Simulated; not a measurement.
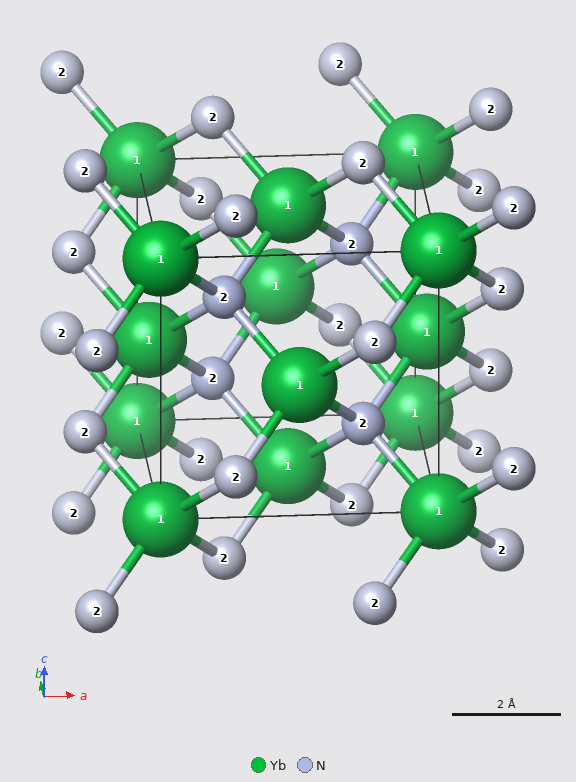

The structure as given in the input (ball-and-stick view of the cell 4 times as large as that of the calculation, set on its symmetry axes, seen at an oblique angle; neighbours outside the cell are drawn fainter; atoms are numbered from 1 in the order of the input). An atom can appear more than once, as a periodic image. Near neighbours in the periodic cell (some may lie outside the picture): Yb has 4 N at 2.24 Å; N has 4 Yb at 2.24 Å.

## Single-point calculation of YbN

YbN (F-43m, 2 atoms in the cell), computed with DFT PBEsol, scalar-relativistic, plane waves, PAW, spin-polarised.

The structure was built on a prototype by a generator; it need not be a known phase. It belongs to a series of runs on one base structure; here: volume 17.397 Å³/atom. Figures and captions count atoms from 1; the log counts them from 0 in places.

## The input
```yaml
crystal:
  lattice:
    - [0.0, 2.5911614437, 2.5911614437]
    - [2.5911614437, 0.0, 2.5911614437]
    - [2.5911614437, 2.5911614437, 0.0]
  atoms:
    - { symbol: Yb, position: [0.0, 0.0, 0.0], spin: 0.75 }
    - { symbol: "N", position: [0.25, 0.25, 0.25] }
basis:
  ecutwfc: 420
  ecutrho_ratio: 4
kpoints:
  mp_grid: { grid: [12, 12, 12] }
hamiltonian:
  xc: pbesol
scf:
  occupations: { method: gaussian, width: 0.05 }
output:
  forces: true
  stress: true
  eigenvalues: true
  populations: true
magnetization:
  spin_polarized: true
```

Launched with:
```bash
dft run input.yaml --threads 4 --pin off --max-ram 8192MiB --backend cpu --events-out ev --progress --plain --runs-dir out
```

## The program's output
```
Yb: projections on atomic orbitals take those of the free atom [Kr 4d10] 4f14 5s2 5p6 5d0 6s2, of charge +0.00 (hamiltonian.pseudopotentials.projection_atoms); the dataset's partial waves leave at most 1.5e-4 of an orbital's norm unspanned inside its sphere
Engine: dft, aarch64-unknown-linux-gnu
Pseudopotentials: kind: paw
Pseudopotential: Yb, paw, valence charge 24, recommended cutoff 420 eV (normal), Yb.paw
Pseudopotential: N, paw, valence charge 5, recommended cutoff 420 eV (normal), N.paw
Functional definition: PBEsol
  exchange = pbesol_x
  correlation = pbesol_c
Crystal: 2 atoms, lattice volume = 34.795 Å³
Basis set: ecut = 420 eV, 645 PW (Γ), exchange–correlation on 50×50×50 points (8 copies of the dense FFT grid, shifted against one another)
Bands: 19, of which v1, the nominal top of the filled ones, is band 15 counted from 1 (14 counted from 0)
Symmetry: 24 space group operations
Space group: F-43m (ITA 216), of the structure as read, at distance tolerance 3.3e-5 Å
Magnetic group: BNS 216.74 (UNI 1576), of the structure as read, at distance tolerance 3.3e-5 Å
k-points: 72 of 1728 (time reversal used)
Non-local potential: Yb, projectors of the file, l = 0: 3, l = 1: 2, l = 2: 2, l = 3: 3
Non-local potential: N, projectors of the file, l = 0: 2, l = 1: 2, l = 2: 1
PAW form: soft (Blöchl's): semilocal exchange-correlation on the pseudo side does not see the compensation charge
PAW frozen core: Yb, regenerated for the run's functional, and the local potential with it (the file was generated under x = pbe(κ = 0.804, μ = 0.2195149727645171), c = pbe(β = 0.06672455060314922))
PAW frozen core: N, regenerated for the run's functional, and the local potential with it (the file was generated under x = pbe(κ = 0.804, μ = 0.2195149727645171), c = pbe(β = 0.06672455060314922))
PAW one-centre angular grid: Yb, 590 points (default); XC on 64 Gauss nodes
PAW one-centre angular grid: N, 110 points (default); XC on 64 Gauss nodes
Initial density: superposition of atomic densities (chi_scale 0.1, normalization cell)
Starting moments: Σ|m| = 0.75 μB on 1 of 2 sites
Initial wavefunctions: pseudopotential atomic-orbital guess
Functional: x = pbesol(κ = 0.804, μ = 0.12345679012345678), c = pbesol(β = 0.046)
SCF iter   1: F=—  HF=-14058.778088 eV  |F-HF|=—  |Δ(HF+E_count)|=         —  Δρ=9.24e-2 (↑8.20e-2 ↓9.24e-2)  dr2=1.29e1  dr2_m=2.60e-1  M=1.000 μB ∫|m|=1.000 μB  β_m=0.30  ethr=3.10e-3  ⟨swp⟩=5.4  Hψ=13773  notcnv=0
Mixer restart at iter 1: flushing history
preconditioner: auto → Kerker (q_TF=auto, 2.647 Å⁻¹)  [metal: Δε(μ)=0.007 eV  Ē_g=13.253 eV  σ=0.050 eV  W_gap=0.08  n_scr=14 (ndim 8)  ℏωp=32.7 eV  f_vac=0.000  D(μ)=4.68/eV (n_scr^D=64)]
spin=Collinear: Kerker preconditioning applied to the charge; magnetization (m = ρ↑ − ρ↓) channel mixes plain (no charge-response kernel on spin).
SCF iter   2: F=—  HF=-14057.538904 eV  |F-HF|=—  |Δ(HF+E_count)|=    1.24e0  Δρ=4.31e-2 (↑4.31e-2 ↓3.68e-2)  dr2=3.21e0  dr2_m=8.10e-2  M=1.000 μB ∫|m|=1.000 μB  β_m=0.39  ethr=3.10e-3  ⟨swp⟩=4.2  Hψ=7637  notcnv=0
SCF iter   3: F=—  HF=-14057.001289 eV  |F-HF|=—  |Δ(HF+E_count)|=   5.38e-1  Δρ=2.84e-2 (↑1.97e-2 ↓2.84e-2)  dr2=7.92e-1  dr2_m=2.55e-2  M=1.000 μB ∫|m|=1.001 μB  β_m=0.38  ethr=3.10e-3  ⟨swp⟩=3.0  Hψ=6223  notcnv=0
SCF iter   4: F=—  HF=-14056.950797 eV  |F-HF|=—  |Δ(HF+E_count)|=   5.05e-2  Δρ=1.52e-2 (↑1.25e-2 ↓1.52e-2)  dr2=1.74e-1  dr2_m=4.12e-3  M=1.000 μB ∫|m|=1.004 μB  β_m=0.65  ethr=2.73e-3  ⟨swp⟩=2.9  Hψ=5930  notcnv=0  defer=9
SCF iter   5: F=—  HF=-14056.930116 eV  |F-HF|=—  |Δ(HF+E_count)|=         —  Δρ=3.41e-3 (↑3.41e-3 ↓3.03e-3)  dr2=1.52e-2  dr2_m=7.32e-5  M=1.000 μB ∫|m|=1.021 μB  β_m=0.65  ethr=6.01e-4  ⟨swp⟩=2.8  Hψ=6940  notcnv=0  defer=17
Mixer restart at iter 5: flushing history
SCF iter   6: F=—  HF=-14056.929305 eV  |F-HF|=—  |Δ(HF+E_count)|=   8.11e-4  Δρ=1.58e-3 (↑1.58e-3 ↓1.57e-3)  dr2=4.38e-3  dr2_m=1.46e-5  M=1.000 μB ∫|m|=1.022 μB  β_m=0.83  ethr=5.23e-5  ⟨swp⟩=2.1  Hψ=4511  notcnv=0  defer=17
SCF iter   7: F=—  HF=-14056.932320 eV  |F-HF|=—  |Δ(HF+E_count)|=   3.01e-3  Δρ=3.14e-3 (↑1.66e-3 ↓3.14e-3)  dr2=6.64e-3  dr2_m=2.22e-4  M=1.000 μB ∫|m|=1.022 μB  β_m=0.53  ethr=1.51e-5  ⟨swp⟩=2.9  Hψ=6212  notcnv=0  defer=17  recentre
SCF iter   8: F=—  HF=-14056.929921 eV  |F-HF|=—  |Δ(HF+E_count)|=   2.40e-3  Δρ=8.36e-4 (↑5.58e-4 ↓8.36e-4)  dr2=7.77e-4  dr2_m=2.90e-5  M=1.000 μB ∫|m|=1.023 μB  β_m=0.80  ethr=1.51e-5  ⟨swp⟩=2.2  Hψ=6538  notcnv=0  defer=17
SCF iter   9: F=—  HF=-14056.930226 eV  |F-HF|=—  |Δ(HF+E_count)|=   3.05e-4  Δρ=2.37e-4 (↑2.37e-4 ↓2.34e-4)  dr2=7.45e-5  dr2_m=5.79e-6  M=1.000 μB ∫|m|=1.024 μB  β_m=0.90  ethr=2.68e-6  ⟨swp⟩=2.4  Hψ=4849  notcnv=0  defer=17
SCF iter  10: F=—  HF=-14056.930219 eV  |F-HF|=—  |Δ(HF+E_count)|=   7.05e-6  Δρ=8.03e-5 (↑6.25e-5 ↓8.03e-5)  dr2=5.66e-6  dr2_m=3.54e-7  M=1.000 μB ∫|m|=1.024 μB  β_m=0.95  ethr=2.57e-7  ⟨swp⟩=2.0  Hψ=4859  notcnv=0  defer=17
SCF iter  11: F=—  HF=-14056.930221 eV  |F-HF|=—  |Δ(HF+E_count)|=   2.61e-6  Δρ=4.82e-5 (↑1.82e-5 ↓4.82e-5)  dr2=1.29e-6  dr2_m=1.02e-7  M=1.000 μB ∫|m|=1.024 μB  β_m=0.98  ethr=1.95e-8  ⟨swp⟩=2.2  Hψ=4852  notcnv=0  defer=17
SCF iter  12: F=—  HF=-14056.930222 eV  |F-HF|=—  |Δ(HF+E_count)|=   3.36e-7  Δρ=9.90e-6 (↑4.73e-6 ↓9.90e-6)  dr2=6.03e-8  dr2_m=4.95e-9  M=1.000 μB ∫|m|=1.024 μB  β_m=0.99  ethr=4.44e-9  ⟨swp⟩=2.0  Hψ=4827  notcnv=0  defer=17
iter 13 did not close the SCF: its close was put off for a magnetic moment that had not settled (scf_convergence_deferred on its scf_iter line)
SCF iter  13: F=-14056.930222 eV  HF=-14056.930222 eV  |F-HF|=5.37e-8  |Δ(HF+E_count)|=   6.33e-8  Δρ=1.15e-5 (↑2.50e-6 ↓1.15e-5)  dr2=6.21e-8  dr2_m=8.58e-9  M=1.000 μB ∫|m|=1.024 μB  β_m=0.99  ethr=2.08e-10  ⟨swp⟩=4.0  Hψ=13133  notcnv=0
iter 14 did not close the SCF: its close was put off for a magnetic moment that had not settled (scf_convergence_deferred on its scf_iter line)
SCF iter  14: F=-14056.930222 eV  HF=-14056.930222 eV  |F-HF|=1.49e-8  |Δ(HF+E_count)|=   6.19e-9  Δρ=7.26e-6 (↑7.58e-7 ↓7.26e-6)  dr2=1.52e-8  dr2_m=4.16e-9  M=1.000 μB ∫|m|=1.024 μB  β_m=1.00  ethr=2.08e-10  ⟨swp⟩=3.0  Hψ=10647  notcnv=0
SCF iter  15: F=-14056.930222 eV  HF=-14056.930222 eV  |F-HF|=1.24e-8  |Δ(HF+E_count)|=  4.18e-10  Δρ=5.87e-6 (↑3.79e-7 ↓5.87e-6)  dr2=1.19e-8  dr2_m=2.49e-9  M=1.000 μB ∫|m|=1.024 μB  ethr=5.23e-11  ⟨swp⟩=2.5  Hψ=8186  notcnv=0
SCF 1 converged in 15 iterations: F = -14056.930222 eV  dr2 = 1.19e-8
  greatest PAW one-centre occupation: 0.997 electrons in one spin orbital (limit 2), on the Yb atom at site 0 (counted from 0), in its partial waves of l = 0
```

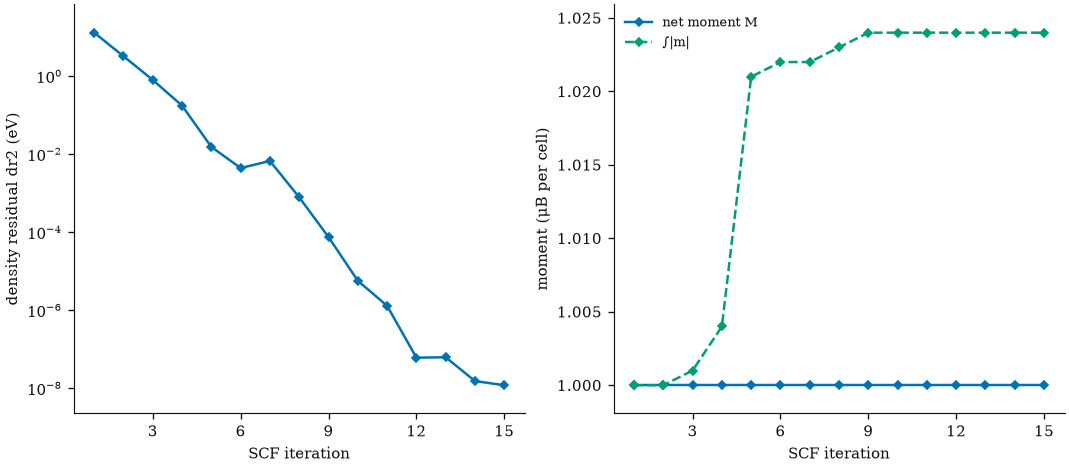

Convergence of the self-consistent field: density residual dr2 and magnetic moment against the SCF iteration. The residual falls almost steadily, with no more than small rises. The net moment stays at 1.0 μB per cell.

```
SCF converged after 15 iterations
Magnetization: 1.0000 μB (15.0000 up, 14.0000 down)
Absolute magnetization: 1.0246 μB (∫|ρ↑−ρ↓|, with the PAW one-centre terms)
Spin contamination: 0.0022 ħ² per cell (⟨S²⟩ above its minimum at these occupations)
Per-site moments (μB) at R_I (Å): [(0.7006668353370025, 0.9256547996647717), (0.26520775024033844, 0.9256547996647717)]
Free energy (F): -14056.930222 eV
Harris-Foulkes:  -14056.930222 eV  (|F-HF|=1.24e-8)
Internal energy: -14056.924477 eV  (E = F + TS)
E sigma→0 (E₀):  -14056.927349 eV
Entropy (-TS):   -0.005745 eV (-2.873 meV/atom)
Fermi energy:    11.271555 eV
--- Per-component energies (eV) ---
  E_band       = 45.510968
  E_kinetic    = 498.580372
  E_local      = -6058.020965  (includes V_loc(G=0)·N_el)
  E_nonlocal   = 563.095155
  E_hartree    = 2600.091533
  E_xc         = -228.483038
  E_vxc        = -287.791093  (∫ρ·V_xc dr)
  E_paw        = -7337.722465  (= ΣΔE_a)
  E_vpaw       = 129.473731  (= ΣTr[D̂ρ^β])
  E_aug_tail   = 0.000088  (compensation charges beyond the density's cutoff)
  E_ewald      = -4095.622451
  E_core_change = 1.157293  (= ΣΔE_core)
  E_smearing   = -0.005745  (= −TS)
  E_closure    = 0.000000  (closes the sum)
  Σ components = -14056.930222   (vs F -14056.930222, Δ=0.00e0)
--- Forces (eV/Å), atoms counted from 1 ---
  atom   1  Yb     0.00000000    -0.00000000     0.00000000
  atom   2  N     -0.00000000     0.00000000    -0.00000000
  max |Σ_I F_I| component: 9.25e-17 eV/Å
--- Stress (GPa, compression-positive) ---
       -4.601150      -0.000000      -0.000000
       -0.000000      -4.601150       0.000000
       -0.000000       0.000000      -4.601150
  P = ⅓ Tr σ = -4.6011 GPa (-46.011 kbar)
--- Band table (eV; the first three rows and the last of 144) ---
  k-point 0 ↑: bands = ["-39.6654", "-11.5645", "-11.5645", "-11.5645", "-1.5381", "9.1044", "9.1044", "9.1044", "10.1837", "10.3220", "10.3220", "10.3220", "10.5892", "10.5892", "10.5892", "13.2940", "17.5401", "17.5401", "20.6763"]
  k-point 1 ↑: bands = ["-39.6640", "-11.6046", "-11.5691", "-11.5691", "-1.4670", "8.9763", "9.1316", "9.1316", "10.2115", "10.3201", "10.3201", "10.3222", "10.5616", "10.6034", "10.6034", "13.6154", "17.3930", "17.3930", "20.4873"]
  k-point 2 ↑: bands = ["-39.6600", "-11.7115", "-11.5816", "-11.5816", "-1.2787", "8.7443", "9.2045", "9.2045", "10.2613", "10.3173", "10.3173", "10.3228", "10.5095", "10.6369", "10.6369", "14.3836", "17.1356", "17.1356", "20.0633"]
  k-point 71 ↓: bands = ["-39.3434", "-11.8221", "-11.6399", "-11.5397", "0.1321", "9.2916", "9.3619", "10.4164", "10.8714", "10.8877", "10.8967", "10.9373", "10.9419", "11.3722", "11.6380", "13.6221", "16.2421", "18.8197", "20.0070"]
--- Löwdin populations: 2 sites ---
  site symbol       q [e]    m [muB]
     0     Yb     23.5107     0.6269
     1      N      5.4442     0.3656
  spilling = 0.001555 (of n_electrons = 29.000000)
```

## File populations.tsv
```
# site	symbol	l	j	q_up	q_dn
# orbitals = lowdin
# n_electrons = 29.000000
# spilling = 0.001555
# projection_atom_Yb: [Kr 4d10] 4f14 5s2 5p6 5d0 6s2
0	Yb	0_5S	-	0.967771	0.968088
0	Yb	0_6S	-	0.173534	0.175599
0	Yb	1_5P	-	2.978284	2.972528
0	Yb	2_5D	-	0.967929	0.963844
0	Yb	3_4F	-	6.981309	6.361821
1	N	0_2S	-	0.718669	0.712805
1	N	1_2P	-	2.186206	1.826517
```

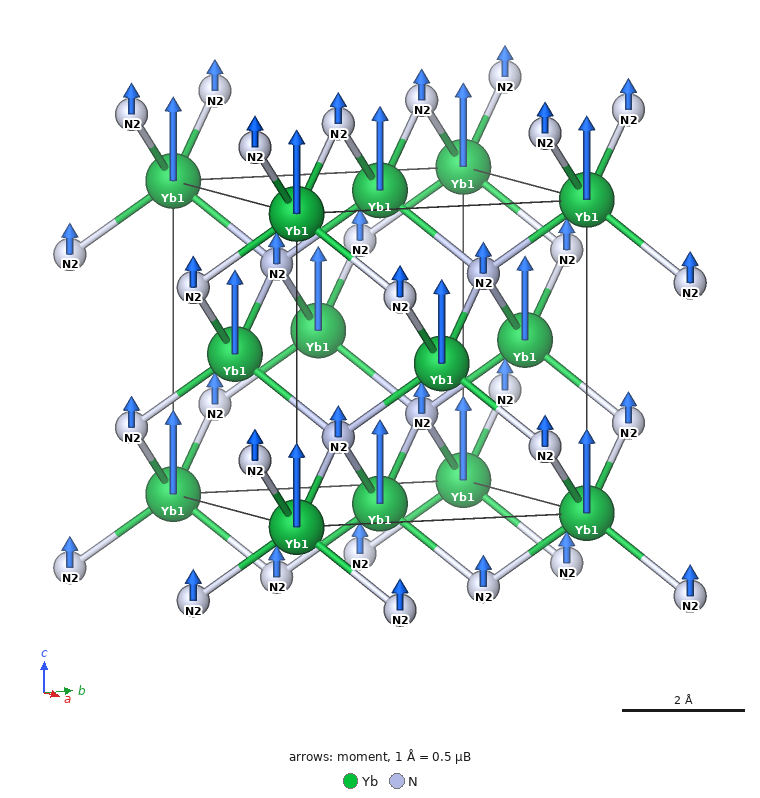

Magnetic moments of the sites as blue arrows (ball-and-stick view of the cell 4 times as large as that of the calculation, set on its symmetry axes, seen slightly off an axis; neighbours outside the cell are drawn fainter; atoms are numbered from 1 in the order of the input); small moments hardly show. The run is collinear, so the axis drawn is arbitrary. Site moments: Yb1 (0.70 μB); N2 (0.27 μB). They are counted near the atoms and needn't add up to the moment of the cell.

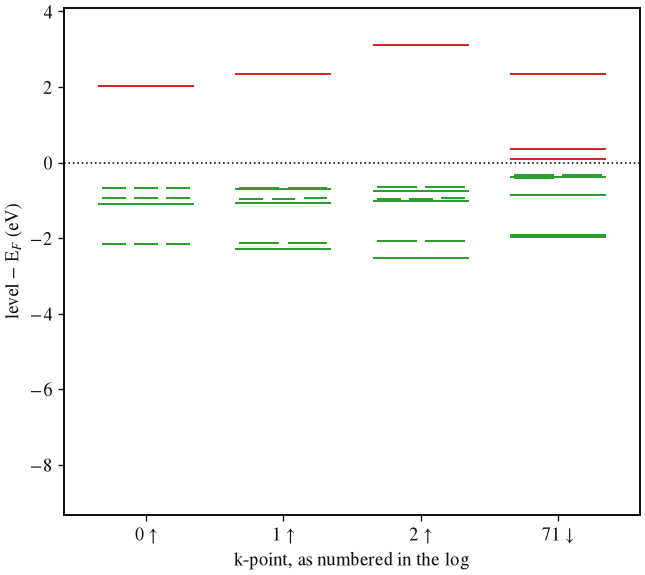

Kohn–Sham levels near the Fermi level (dotted) at the few k-points that the log prints; levels within 0.02 eV of each other stand side by side. The system is metallic on the full mesh.

## Key numbers

```tsv
quantity	value
outcome	converged
space group (tolerance 0.01 Å)	F-43m (216)
electrons treated	29
free energy	−14056.9302 eV
Fermi energy	11.272 eV
gap on the k-point mesh	none (metallic)
net moment of the cell	1.00 μB
integrated absolute moment	1.02 μB
pressure	−4.60 GPa
largest force (length of the vector)	under 0.001 eV/Å
hardware	4 threads of Arm Neoverse V2, 24 GiB of memory available, shared host
wall time	6.1 s (CPU time 22 s)
peak memory	0.44 GiB
```
